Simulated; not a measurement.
**C$_{2}$H$_{10}$N$_{2}$Si$_{3}$: density, localisation and related maps**

```yaml
atoms:
  - { symbol: C, position_ang: [1.1583, -1.2543, -1.1825] }
  - { symbol: C, position_ang: [-1.4234, -0.9554, 1.8216] }
  - { symbol: N, position_ang: [0.1804, 1.0738, 0.4491] }
  - { symbol: N, position_ang: [-1.8284, -2.0366, 1.7086] }
  - { symbol: Si, position_ang: [1.5849, 0.0589, 0.0753] }
  - { symbol: Si, position_ang: [-0.4429, 2.1907, -0.7583] }
  - { symbol: Si, position_ang: [-0.7011, 0.7680, 1.9075] }
  - { symbol: H, position_ang: [2.0317, -1.8899, -1.3972] }
  - { symbol: H, position_ang: [0.8271, -0.8014, -2.1302] }
  - { symbol: H, position_ang: [0.3474, -1.8946, -0.8019] }
  - { symbol: H, position_ang: [2.6905, 0.9338, -0.4191] }
  - { symbol: H, position_ang: [1.9876, -0.5640, 1.3744] }
  - { symbol: H, position_ang: [-0.6948, 3.5313, -0.1502] }
  - { symbol: H, position_ang: [-1.7198, 1.7036, -1.3641] }
  - { symbol: H, position_ang: [0.5913, 2.3043, -1.8293] }
  - { symbol: H, position_ang: [-1.8471, 1.7110, 2.0198] }
  - { symbol: H, position_ang: [0.1486, 0.7909, 3.1272] }
```

Geometry: PBE0-D3(BJ)/def2-SVP.

All numbers below come from isolated molecule in a Gaussian basis; Kohn-Sham density functional theory, functional PBE0.

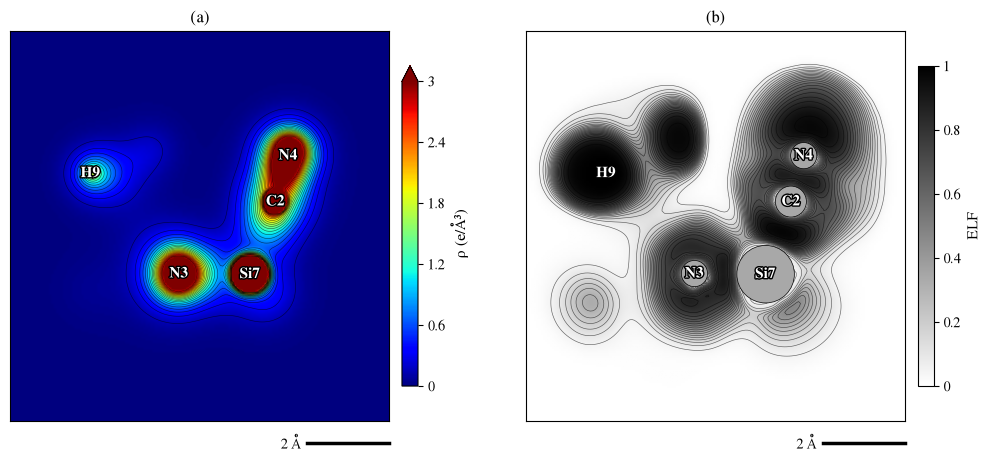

Figure 1. (a) electron density; (b) electron localisation function on the plane of atoms C2, Si7 and N3. Grey discs cover the atomic cores in the ELF map.

> What do the fields say about this system?

The plane passes through C, N, Si and H nuclei. C–N (1.16 Å): the density is about 3.6 e/Å³ at the midpoint; the ELF peaks at about 0.85 between the atoms: a short, multiple covalent bond. Si–N (1.73 Å): ρ is about 1.1 e/Å³ halfway; the ELF peaks at about 0.90 between the atoms (a polar covalent bond). C–Si (1.87 Å): the density is about 0.89 e/Å³ at the midpoint; the ELF peaks at about 1 between the atoms; a covalent bond. The ELF also peaks beside N3 and N4, away from the bonds: lone-pair regions.

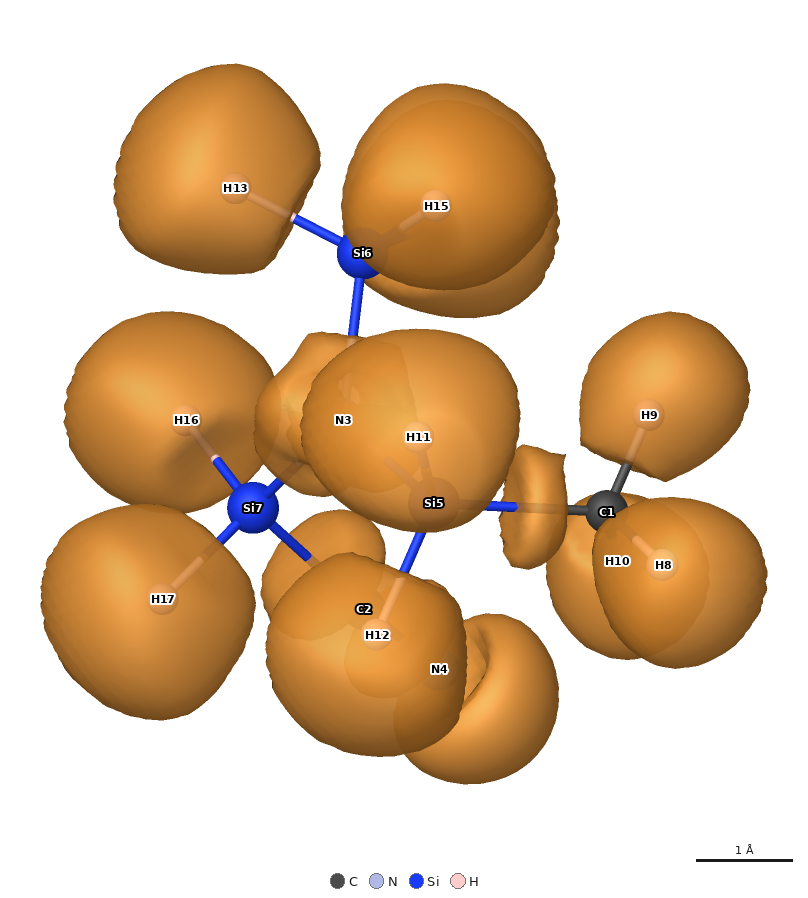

Figure 2. Isosurface of the electron localisation function at 0.8 (orange), seen at an oblique angle. Core shells and regions of very low density are left out.

> Where are the electrons localised?

At this value the surface marks out one region between bonded C–N atoms (shared pairs), two regions between bonded C–Si atoms (shared pairs), ten regions around hydrogen nuclei, one region on N in which the atom's valence shell and bonds are merged and one lobe on N, pointing away from the bonds (lone pairs).

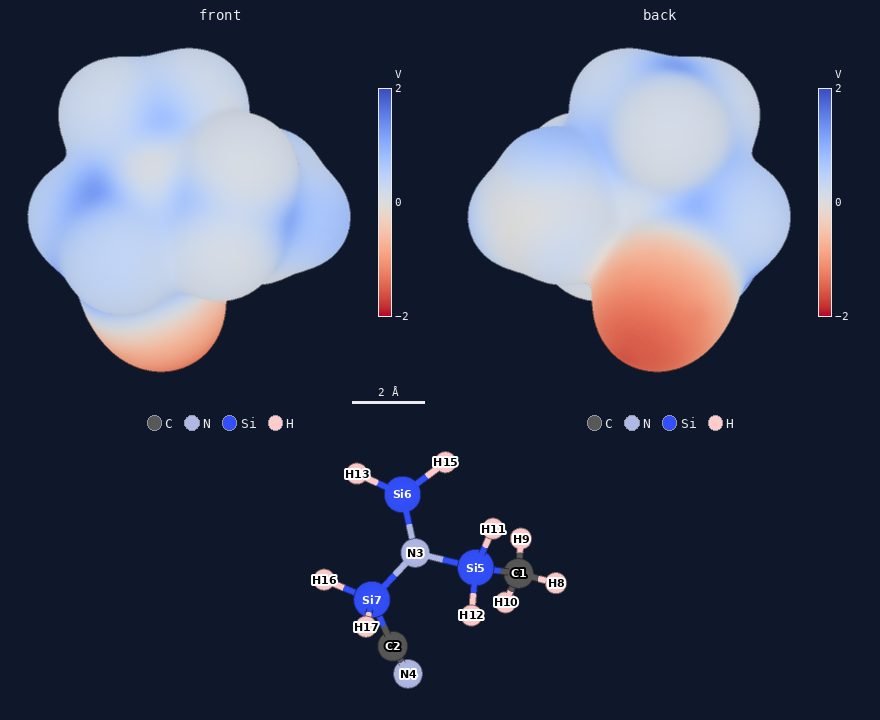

Figure 3. The electrostatic potential painted on the density surface at 0.001 e/bohr³, seen from the front and from behind; the colour scale runs from red (negative) to blue (positive). The bare structure is drawn below in the same view.

> Where is the surface potential most negative and most positive?

The most negative region (about −1.5 V, or −35 kcal/mol for a unit charge) lies over N4, the most positive (about +1.1 V, or +25 kcal/mol for a unit charge) over Si7. N4 is a likely acceptor of a hydrogen bond.

> How polar is the molecule by this calculation?

Its dipole moment is 3.14 D.

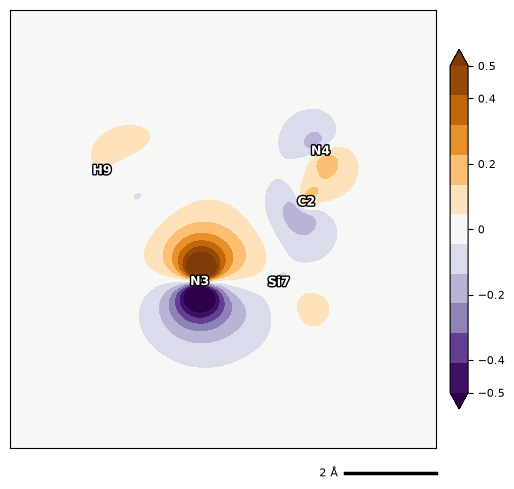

Figure 4. One frontier orbital on the plane of atoms C2, Si7 and N3 (values in Å⁻³ᐟ²; the overall sign is arbitrary).

> Which orbital is it: HOMO or LUMO?

The HOMO, at −7.99 eV. It lies mainly on N3 (about 40 %), Si6 (about 10 %), Si5 (about 10 %), C1 (about 10 %) and H14 (about 5 %).

Cost: the run behind this (17 atoms in its input) needed 7.2 s (wall time) on 4 threads of Intel Xeon Platinum 8259CL (Skylake/Cascade Lake). The command was `dft run input.yaml --threads 4 --pin off --max-ram 7830MiB --events-out events.jsonl --progress --plain --runs-dir runs`. The host was shared, so the time is rough. The program was a development build.
